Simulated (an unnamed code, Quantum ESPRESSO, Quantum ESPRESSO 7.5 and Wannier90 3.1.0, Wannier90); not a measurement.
## Ballistic channels from Wannier functions: straight chain of alternating In and Sb, spacing 2.83 Å

Wanted: localised orbitals and the quantum conductance of this wire: straight chain of alternating In and Sb, spacing 2.83 Å.

Main program and level: Quantum ESPRESSO 7.5 and Wannier90 3.1.0; plane-wave DFT, PBEsol, GBRV ultrasoft pseudopotentials (cross-check by the unnamed code with PAW datasets).

## 1. The starting structure

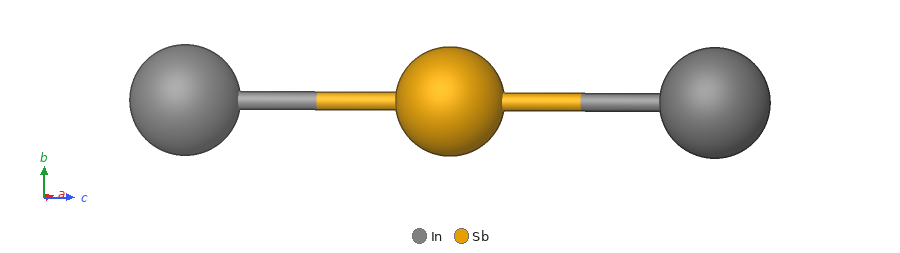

The starting structure, seen from the side, with the c axis across the page (indium grey, antimony orange). Some periodic images of atoms are drawn too.

The cell holds 2 atoms: 1 In and 1 Sb. Cell: a = 8.000 Å, b = 8.000 Å, c = 5.651 Å, α = 90.0°, β = 90.0°, γ = 90.0°. Vacuum lies along a and b. The structure's axis is c.

Coordinates:

```cif
data_structure
_symmetry_space_group_name_H-M 'P 1'
_symmetry_Int_Tables_number 1
_cell_length_a 8.0000
_cell_length_b 8.0000
_cell_length_c 5.6514
_cell_angle_alpha 90.000
_cell_angle_beta 90.000
_cell_angle_gamma 90.000
_cell_volume 361.69
loop_
_atom_site_label
_atom_site_type_symbol
_atom_site_fract_x
_atom_site_fract_y
_atom_site_fract_z
_atom_site_occupancy
In1 In 0.00000 0.00000 0.00000 1
Sb2 Sb 0.00000 0.00000 0.50000 1
```

## 2. Self-consistent run

Input file scf.in:

```
&control
  prefix = 'scf'
  outdir = './out'
  pseudo_dir = './pseudo'
  calculation = 'scf'
  tprnfor = .true.
/
&system
  ibrav = 0
  nat = 2
  ntyp = 2
  ecutwfc = 34
  ecutrho = 170
  occupations = 'smearing'
  smearing = 'mv'
  degauss = 0.005
/
&electrons
  conv_thr = 1e-07
  mixing_beta = 0.4
  electron_maxstep = 120
  mixing_mode = 'local-TF'
/
ATOMIC_SPECIES
  In  114.8180  in_pbesol_v1.4.uspp.F.UPF
  Sb  121.7600  sb_pbesol_v1.4.uspp.F.UPF
CELL_PARAMETERS angstrom
  8.00000000000000 0.00000000000000 0.00000000000000
  0.00000000000000 8.00000000000000 0.00000000000000
  0.00000000000000 0.00000000000000 5.65140000000000
ATOMIC_POSITIONS crystal
  In  0.000000000000 0.000000000000 0.000000000000
  Sb  0.000000000000 0.000000000000 0.500000000000
K_POINTS automatic
  1 1 12 0 0 0
```

The run is started by

```
> OMP_NUM_THREADS=1 mpirun -n 2 pw.x -nk 1 -in scf.in > scf.out
```

Output:

```text
Program PWSCF v.7.5 starts
[citation notice left out]

     Parallel version (MPI & OpenMP), running on       2 processor cores
     Number of MPI processes:                 2
     Threads/MPI process:                     1

     MPI processes distributed on     1 nodes
[...]
Current dimensions of program PWSCF are:
     Max number of different atomic species (ntypx) = 10
     Max number of k-points (npk) =  40000
     Max angular momentum in pseudopotentials (lmaxx) =  4
     Message from routine setup:
     using ibrav=0 with symmetry is DISCOURAGED, use correct ibrav instead

     R & G space division:  proc/nbgrp/npool/nimage =       2
     Subspace diagonalization in iterative solution of the eigenvalue problem:
     a serial algorithm will be used

     Parallelization info
     --------------------
     sticks:   dense  smooth     PW     G-vecs:    dense   smooth      PW
     Min        1546    1234    336                45732    32704    4738
     Max        1547    1235    337                45733    32707    4739
     Sum        3093    2469    673                91465    65411    9477

     Using Slab Decomposition

     bravais-lattice index     =            0
     lattice parameter (alat)  =      15.1178  a.u.
     unit-cell volume          =    2440.8024 (a.u.)^3
     number of atoms/cell      =            2
     number of atomic types    =            2
     number of electrons       =        28.00
     number of Kohn-Sham states=           18
     kinetic-energy cutoff     =      34.0000  Ry
     charge density cutoff     =     170.0000  Ry
     scf convergence threshold =      1.0E-07
     mixing beta               =       0.4000
     number of iterations used =            8  local-TF  mixing
     Exchange-correlation= SLA  PW   PSX  PSC
                           (   1   4  10   8   0   0   0)

     celldm(1)=  15.117809  celldm(2)=   0.000000  celldm(3)=   0.000000
     celldm(4)=   0.000000  celldm(5)=   0.000000  celldm(6)=   0.000000

     crystal axes: (cart. coord. in units of alat)
               a(1) = (   1.000000   0.000000   0.000000 )
               a(2) = (   0.000000   1.000000   0.000000 )
               a(3) = (   0.000000   0.000000   0.706425 )

     reciprocal axes: (cart. coord. in units 2 pi/alat)
               b(1) = (  1.000000  0.000000  0.000000 )
               b(2) = (  0.000000  1.000000  0.000000 )
               b(3) = (  0.000000  0.000000  1.415578 )

     PseudoPot. # 1 for In read from file:
     ./pseudo/in_pbesol_v1.4.uspp.F.UPF
     Pseudo is Ultrasoft + core correction, Zval = 13.0
     Generated by new atomic code, or converted to UPF format
     Using radial grid of  889 points,  6 beta functions with:
                l(1) =   0
                l(2) =   0
                l(3) =   1
                l(4) =   1
                l(5) =   2
                l(6) =   2
     Q(r) pseudized with  6 coefficients,  rinner =    1.400   1.400   1.400
                                                       1.400   1.400

     PseudoPot. # 2 for Sb read from file:
     ./pseudo/sb_pbesol_v1.4.uspp.F.UPF
     Pseudo is Ultrasoft + core correction, Zval = 15.0
     Generated by new atomic code, or converted to UPF format
     Using radial grid of  891 points,  6 beta functions with:
                l(1) =   0
                l(2) =   0
                l(3) =   1
                l(4) =   1
                l(5) =   2
                l(6) =   2
     Q(r) pseudized with  8 coefficients,  rinner =    1.350   1.350   1.350
                                                       1.350   1.350

     atomic species   valence    mass     pseudopotential
     In               13.00   114.81800     In( 1.00)
     Sb               15.00   121.76000     Sb( 1.00)

     16 Sym. Ops., with inversion, found

   Cartesian axes

     site n.     atom                  positions (alat units)
         1        In     tau(   1) = (   0.0000000   0.0000000   0.0000000  )
         2        Sb     tau(   2) = (   0.0000000   0.0000000   0.3532125  )

     number of k points=     7  Marzari-Vanderbilt smearing, width (Ry)=  0.0050
                       cart. coord. in units 2pi/alat
        k(    1) = (   0.0000000   0.0000000   0.0000000), wk =   0.1666667
        k(    2) = (   0.0000000   0.0000000   0.1179649), wk =   0.3333333
        k(    3) = (   0.0000000   0.0000000   0.2359297), wk =   0.3333333
        k(    4) = (   0.0000000   0.0000000   0.3538946), wk =   0.3333333
        k(    5) = (   0.0000000   0.0000000   0.4718595), wk =   0.3333333
        k(    6) = (   0.0000000   0.0000000   0.5898244), wk =   0.3333333
        k(    7) = (   0.0000000   0.0000000  -0.7077892), wk =   0.1666667

     Dense  grid:    91465 G-vectors     FFT dimensions: (  64,  64,  45)

     Smooth grid:    65411 G-vectors     FFT dimensions: (  60,  60,  40)

     Estimated max dynamical RAM per process >     170.94 MB

     Estimated total dynamical RAM >     341.88 MB

     Initial potential from superposition of free atoms

     starting charge      25.5000, renormalised to      28.0000

     negative rho (up, down):  1.628E-03 0.000E+00
     Starting wfcs are   18 randomized atomic wfcs

     total cpu time spent up to now is        0.8 secs

     per-process dynamical memory:    39.8 Mb

     Self-consistent Calculation

     iteration #  1     ecut=    34.00 Ry     beta= 0.40
     Davidson diagonalization with overlap
     ethr =  1.00E-02,  avg # of iterations =  7.0

     negative rho (up, down):  9.200E-02 0.000E+00

     total cpu time spent up to now is        2.4 secs

     total energy              =    -318.37461033 Ry
     estimated scf accuracy    <       4.94118394 Ry

     iteration #  2     ecut=    34.00 Ry     beta= 0.40
[...]
negative rho (up, down):  2.841E-01 0.000E+00

[...]
total energy              =    -317.29308919 Ry
     estimated scf accuracy    <       2.33618541 Ry

     iteration #  3     ecut=    34.00 Ry     beta= 0.40
[...]
negative rho (up, down):  2.852E-01 0.000E+00

[...]
total energy              =    -317.58036443 Ry
     estimated scf accuracy    <       0.20758522 Ry

     iteration #  4     ecut=    34.00 Ry     beta= 0.40
[...]
negative rho (up, down):  2.431E-01 0.000E+00

[...]
total energy              =    -317.59684767 Ry
     estimated scf accuracy    <       0.03917141 Ry

     iteration #  5     ecut=    34.00 Ry     beta= 0.40
[...]
negative rho (up, down):  1.084E-01 0.000E+00

[...]
total energy              =    -317.58446592 Ry
     estimated scf accuracy    <       0.01877899 Ry

     iteration #  6     ecut=    34.00 Ry     beta= 0.40
[...]
negative rho (up, down):  2.328E-02 0.000E+00

[...]
total energy              =    -317.58135891 Ry
     estimated scf accuracy    <       0.00392831 Ry

     iteration #  7     ecut=    34.00 Ry     beta= 0.40
[...]
negative rho (up, down):  5.533E-03 0.000E+00

[...]
total energy              =    -317.58152367 Ry
     estimated scf accuracy    <       0.00047139 Ry

     iteration #  8     ecut=    34.00 Ry     beta= 0.40
[...]
negative rho (up, down):  2.623E-03 0.000E+00

[...]
total energy              =    -317.58149313 Ry
     estimated scf accuracy    <       0.00003212 Ry

     iteration #  9     ecut=    34.00 Ry     beta= 0.40
[...]
negative rho (up, down):  1.522E-03 0.000E+00

[...]
total energy              =    -317.58150207 Ry
     estimated scf accuracy    <       0.00000724 Ry

     iteration # 10     ecut=    34.00 Ry     beta= 0.40
[...]
negative rho (up, down):  1.665E-03 0.000E+00

[...]
total energy              =    -317.58150342 Ry
     estimated scf accuracy    <       0.00000274 Ry

     iteration # 11     ecut=    34.00 Ry     beta= 0.40
[...]
negative rho (up, down):  1.679E-03 0.000E+00

[...]
total energy              =    -317.58150436 Ry
     estimated scf accuracy    <       0.00000012 Ry

     iteration # 12     ecut=    34.00 Ry     beta= 0.40
[...]
negative rho (up, down):  1.617E-03 0.000E+00

[...]
End of self-consistent calculation

          k = 0.0000 0.0000 0.0000 (  8143 PWs)   bands (ev):

   -30.7116 -30.6493 -30.6493 -30.5591 -30.5587 -17.0419 -16.9510 -16.9510
   -16.9146 -16.9146 -10.9764  -5.1517  -4.8083  -3.0704  -3.0704   0.9843
     0.9939   0.9939

          k = 0.0000 0.0000 0.1180 (  8135 PWs)   bands (ev):

   -30.7111 -30.6493 -30.6493 -30.5589 -30.5587 -17.0408 -16.9510 -16.9510
   -16.9149 -16.9149 -10.9648  -5.7771  -4.0869  -3.0395  -3.0395   0.8471
     0.8471   1.0165

          k = 0.0000 0.0000 0.2359 (  8132 PWs)   bands (ev):

   -30.7105 -30.6491 -30.6491 -30.5591 -30.5586 -17.0379 -16.9511 -16.9510
   -16.9159 -16.9159 -10.9316  -6.4417  -3.1333  -2.9493  -2.9493   0.4901
     0.4901   1.1133

          k = 0.0000 0.0000 0.3539 (  8164 PWs)   bands (ev):

   -30.7098 -30.6495 -30.6495 -30.5593 -30.5586 -17.0338 -16.9511 -16.9510
   -16.9173 -16.9173 -10.8825  -6.9937  -2.8080  -2.8080  -2.0969   0.0580
     0.0580   1.2749

          k = 0.0000 0.0000 0.4719 (  8164 PWs)   bands (ev):

   -30.7088 -30.6494 -30.6494 -30.5594 -30.5588 -17.0297 -16.9511 -16.9510
   -16.9186 -16.9186 -10.8280  -7.4124  -2.6350  -2.6350  -0.9964  -0.3544
    -0.3544   1.5023

          k = 0.0000 0.0000 0.5898 (  8184 PWs)   bands (ev):

   -30.7082 -30.6495 -30.6495 -30.5593 -30.5591 -17.0267 -16.9511 -16.9510
   -16.9196 -16.9196 -10.7838  -7.6771  -2.4732  -2.4732  -0.6694  -0.6694
     0.1300   1.7969

[...]
the Fermi energy is    -2.4953 ev

!    total energy              =    -317.58150462 Ry
     estimated scf accuracy    <       0.00000005 Ry
     smearing contrib. (-TS)   =      -0.00019861 Ry
     internal energy E=F+TS    =    -317.58130600 Ry

     The total energy is F=E-TS. E is the sum of the following terms:
     one-electron contribution =    -373.22522116 Ry
     hartree contribution      =     193.44470059 Ry
     xc contribution           =     -80.64106056 Ry
     ewald contribution        =     -57.15972487 Ry

     convergence has been achieved in  12 iterations

     negative rho (up, down):  1.617E-03 0.000E+00

     Forces acting on atoms (cartesian axes, Ry/au):

     atom    1 type  1   force =     0.00000000    0.00000000    0.00000000
     atom    2 type  2   force =     0.00000000    0.00000000    0.00000000

     Total force =     0.000000     Total SCF correction =     0.000000

[...]
=------------------------------------------------------------------------------=
   JOB DONE.
=------------------------------------------------------------------------------=
```

It took 18 s on 2 MPI ranks of Arm Neoverse V2, shared host; peak memory 0.35 GiB; 36 s of CPU time.

Read from the output:

- free energy: -4320.9165 eV
- Fermi energy: -2.495 eV

The program's own clock; routines nest. Time by routine:

| routine | wall time (s) | calls |
| --- | --- | --- |
| PWSCF | 17.42 | 1 |
| electrons | 16.23 | 1 |
| c_bands | 6.36 | 12 |
| cegterg | 6.1 | 84 |
| h_psi | 4.89 | 357 |
| fftw | 4.68 | 9396 |
| sum_band | 4.49 | 12 |
| vloc_psi | 4.35 | 357 |
| newd | 3.37 | 13 |
| mix_rho | 1.92 | 12 |
| ffts | 0.97 | 1354 |
| init_run | 0.67 | 1 |
| calbec | 0.38 | 469 |
| forces | 0.37 | 1 |

The run needed 12 iterations to bring the estimated error under 1e-07 Ry.

## 3. Full uniform mesh without symmetry

Wannier90 needs the states on a whole uniform mesh, listed point by point, without symmetry.

nscf.in is the input of step 2 with these lines changed:

```diff
@@ -1,7 +1,6 @@
 &control
-  prefix = 'scf'
+  prefix = 'nscf'
   outdir = './out'
   pseudo_dir = './pseudo'
-  calculation = 'scf'
-  tprnfor = .true.
+  calculation = 'nscf'
 /
@@ -16,5 +15,8 @@
   degauss = 0.005
+  nosym = .true.
+  noinv = .true.
+  nbnd = 28
 /
 &electrons
-  conv_thr = 1e-07
+  conv_thr = 1e-09
   mixing_beta = 0.4
@@ -22,2 +24,3 @@
   mixing_mode = 'local-TF'
+  diago_full_acc = .true.
 /
@@ -33,3 +36,9 @@
   Sb  0.000000000000 0.000000000000 0.500000000000
-K_POINTS automatic
-  1 1 12 0 0 0
+K_POINTS crystal
+6
+  0.0000000000 0.0000000000 0.0000000000 0.1666666667
+  0.0000000000 0.0000000000 0.1666666667 0.1666666667
+  0.0000000000 0.0000000000 0.3333333333 0.1666666667
+  0.0000000000 0.0000000000 0.5000000000 0.1666666667
+  0.0000000000 0.0000000000 0.6666666667 0.1666666667
+  0.0000000000 0.0000000000 0.8333333333 0.1666666667
```

The run is started by

```
> cp -r out/scf.save out/nscf.save
> cp out/scf.xml out/nscf.xml
> OMP_NUM_THREADS=1 mpirun -n 2 pw.x -nk 1 -in nscf.in > nscf.out
```

Output:

```text
[banner, memory and clock lines left out]
Program PWSCF v.7.5 starts
[citation notice left out]

[...]
bravais-lattice index     =            0
     lattice parameter (alat)  =      15.1178  a.u.
     unit-cell volume          =    2440.8024 (a.u.)^3
     number of atoms/cell      =            2
     number of atomic types    =            2
     number of electrons       =        28.00
     number of Kohn-Sham states=           28
     kinetic-energy cutoff     =      34.0000  Ry
     charge density cutoff     =     170.0000  Ry
     Exchange-correlation= SLA  PW   PSX  PSC
                           (   1   4  10   8   0   0   0)

[...]
PseudoPot. # 1 for In read from file:
     ./pseudo/in_pbesol_v1.4.uspp.F.UPF
     Pseudo is Ultrasoft + core correction, Zval = 13.0
     Generated by new atomic code, or converted to UPF format
     Using radial grid of  889 points,  6 beta functions with:
                l(1) =   0
                l(2) =   0
                l(3) =   1
                l(4) =   1
                l(5) =   2
                l(6) =   2
     Q(r) pseudized with  6 coefficients,  rinner =    1.400   1.400   1.400
                                                       1.400   1.400

     PseudoPot. # 2 for Sb read from file:
     ./pseudo/sb_pbesol_v1.4.uspp.F.UPF
     Pseudo is Ultrasoft + core correction, Zval = 15.0
     Generated by new atomic code, or converted to UPF format
     Using radial grid of  891 points,  6 beta functions with:
                l(1) =   0
                l(2) =   0
                l(3) =   1
                l(4) =   1
                l(5) =   2
                l(6) =   2
     Q(r) pseudized with  8 coefficients,  rinner =    1.350   1.350   1.350
                                                       1.350   1.350

     atomic species   valence    mass     pseudopotential
     In               13.00   114.81800     In( 1.00)
     Sb               15.00   121.76000     Sb( 1.00)

     No symmetry found

[...]
number of k points=     6  Marzari-Vanderbilt smearing, width (Ry)=  0.0050
[...]
Dense  grid:    91465 G-vectors     FFT dimensions: (  64,  64,  45)

     Smooth grid:    65411 G-vectors     FFT dimensions: (  60,  60,  40)

     The potential is recalculated from file :
     ./out/nscf.save/charge-density

     negative rho (up, down):  1.617E-03 0.000E+00
     Starting wfcs are   18 randomized atomic wfcs +   10 random wfcs

     Band Structure Calculation
     Davidson diagonalization with overlap
     c_bands:  1 eigenvalues not converged
     c_bands:  1 eigenvalues not converged

     ethr =  3.57E-12,  avg # of iterations = 83.2

     End of band structure calculation

          k = 0.0000 0.0000 0.0000 (  8143 PWs)   bands (ev):

   -30.7125 -30.6502 -30.6502 -30.5599 -30.5595 -17.0405 -16.9497 -16.9496
   -16.9132 -16.9132 -10.9761  -5.1514  -4.8079  -3.0701  -3.0701   0.9830
     0.9941   0.9941   2.2874   3.4974   3.9169   3.9169   4.2762   4.2918
     4.2918   5.4521   5.7159   6.6841

          k = 0.0000 0.0000 0.2359 (  8132 PWs)   bands (ev):

   -30.7115 -30.6500 -30.6500 -30.5599 -30.5594 -17.0365 -16.9497 -16.9496
   -16.9145 -16.9145 -10.9313  -6.4413  -3.1329  -2.9490  -2.9490   0.4903
     0.4903   1.1119   2.4155   3.6214   4.0095   4.0095   4.1256   4.4394
     5.0257   5.0257   5.4887   6.6467

[...]
the Fermi energy is    -2.6023 ev
     (compare with:    -2.4953 eV, computed in scf)

[...]
```

Wall time 10 s (2 MPI ranks); peak memory 0.18 GiB; 20 s of CPU time.

This step gave:

| Quantity | Value |
| --- | --- |
| Fermi energy | -2.602 eV |

The program's own clock; routines nest. Time by routine:

| routine | wall time (s) | calls |
| --- | --- | --- |
| PWSCF | 9.77 | 1 |
| electrons | 9.17 | 1 |
| c_bands | 9.17 | 1 |
| cegterg | 8.9 | 26 |
| h_psi | 5.99 | 531 |
| vloc_psi | 5.32 | 531 |
| fftw | 4.83 | 9580 |
| init_run | 0.45 | 1 |
| cdiaghg | 0.32 | 505 |
| h_psi:calbec | 0.32 | 531 |
| add_vuspsi | 0.32 | 531 |
| calbec | 0.32 | 531 |
| s_psi | 0.3 | 531 |
| newd | 0.26 | 1 |

(Continued in part 2 of 5.)

[Logs are printed without paths, hosts, clocks, repeated set-up lines and the standing remarks that a program may print on its own settings, such as how far it seeks lower states.]

[Hosts, paths, dates, database ids (printed as entryN), source tags and the programs' standing remarks are cut or masked in the printed files.]

[Maps of the electrostatic potential energy from the unnamed code leave out the sawtooth potential of an applied field or a dipole correction, so their vacuum need not be flat; planar profiles and work functions include it.]
